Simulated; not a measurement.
**C$_{2}$H$_{3}$F$_{3}$Ge: density, localisation and related maps**

The calculation's input:

```
crystal:
  periodic: [false, false, false]
  atoms:
    - {symbol: C, position_ang: [0.782961, -1.313493, 0.437257]}
    - {symbol: C, position_ang: [-0.182829, -0.426057, 0.689620]}
    - {symbol: F, position_ang: [-2.017943, 1.060622, -1.239864]}
    - {symbol: F, position_ang: [0.667196, 0.932504, -1.808728]}
    - {symbol: F, position_ang: [-0.271100, 2.579379, 0.181532]}
    - {symbol: Ge, position_ang: [-0.461881, 1.020931, -0.514266]}
    - {symbol: H, position_ang: [0.969664, -2.157403, 1.109584]}
    - {symbol: H, position_ang: [1.423563, -1.233947, -0.446713]}
    - {symbol: H, position_ang: [-0.821230, -0.508835, 1.574679]}
basis:
  gaussian: {orbitals: def2-SVPD}
hamiltonian: {xc: pbe0}
output: {forces: true, orbitals: {seedname: orbitals}}
```

Launched as:

```sh
dft run input.yaml --threads 2 --pin off --max-ram 5220MiB --events-out events.jsonl --progress --plain --runs-dir runs
```

Geometry: PBE0-D4/def2-SVP.

Computed with isolated molecule in a Gaussian basis; Kohn-Sham density functional theory, functional PBE0.

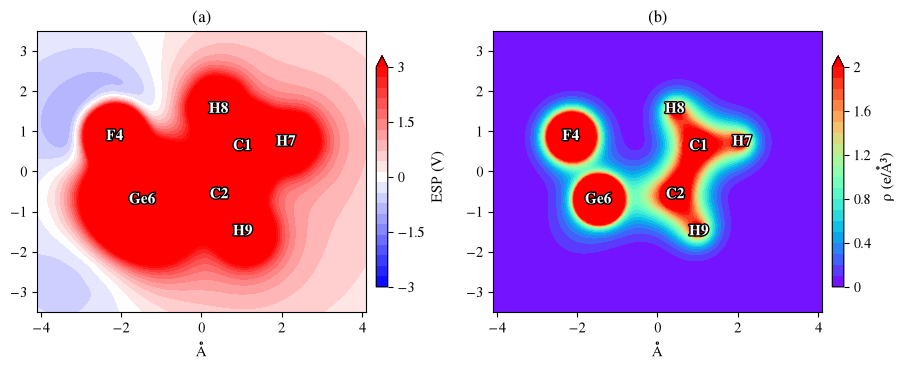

Figure 1. (a) molecular electrostatic potential; (b) total electron density on the plane of atoms C2, C1 and H7.

### Interpret the plot.

The plane passes through C, F, Ge and H nuclei.
C–C (1.34 Å): ρ at the midpoint is about 2.3 e/Å³.
Ge–F (1.72 Å): the density is about 0.96 e/Å³ at the midpoint.
C–Ge (1.90 Å): the density is about 0.97 e/Å³ at the midpoint.
C–H (1.09 Å): ρ is about 1.9 e/Å³ halfway.
In this plane, outside the dense part of the molecule, the potential is most negative (−1.0 V) near F4.

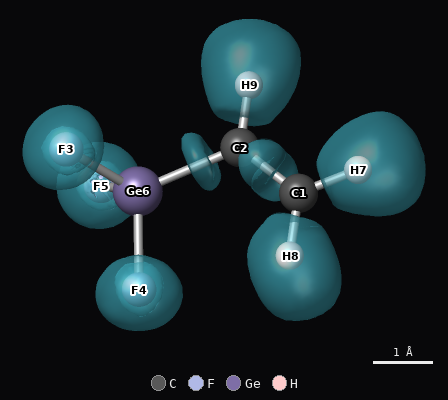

Figure 2. Isosurface of the electron localisation function at 0.8 (cyan), seen at a tilt. Core shells and regions of very low density are left out.

### Where are the electrons localised?

At this value the surface marks out one region between bonded C–C atoms (shared pairs), three regions around hydrogen nuclei, one lobe of the valence shell of C pointing towards Ge (polar bonds) and three regions wrapped around F (the valence shell of each).


C–C (1.34 Å): the ELF peaks at about 0.95 between the atoms (a multiple bond). Ge–F (1.72 Å): the ELF peaks at about 0.80 in the valence shell of F, 0.5 Å from its nucleus, and is about 0.20 at the midpoint.

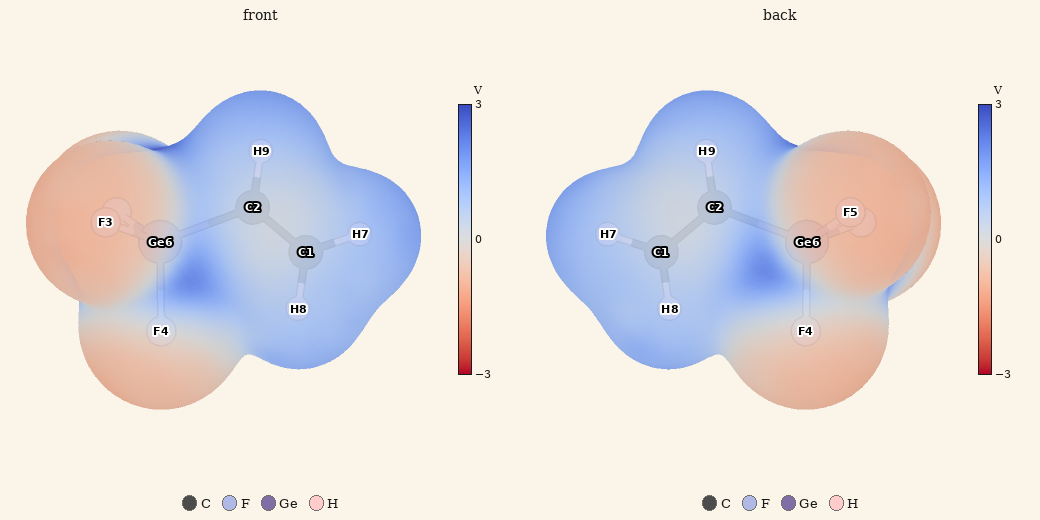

Figure 3. The molecular electrostatic potential painted on the density surface at 0.002 e/bohr³, seen from the front and from behind; red is negative and blue positive.

### Which sites attract a positive test charge, and which a negative one?

A positive charge is drawn to the negative regions and a negative charge to the positive ones. The most negative region (about −1.0 V) lies over F3, F4 and F5, the most positive (about +2.3 V) over Ge6.

Run time: the run behind this (9 atoms in its input) took 7.8 s (wall time) on 2 threads of Intel Xeon Platinum 8259CL (Skylake/Cascade Lake). The host was shared, and the program was a development build.
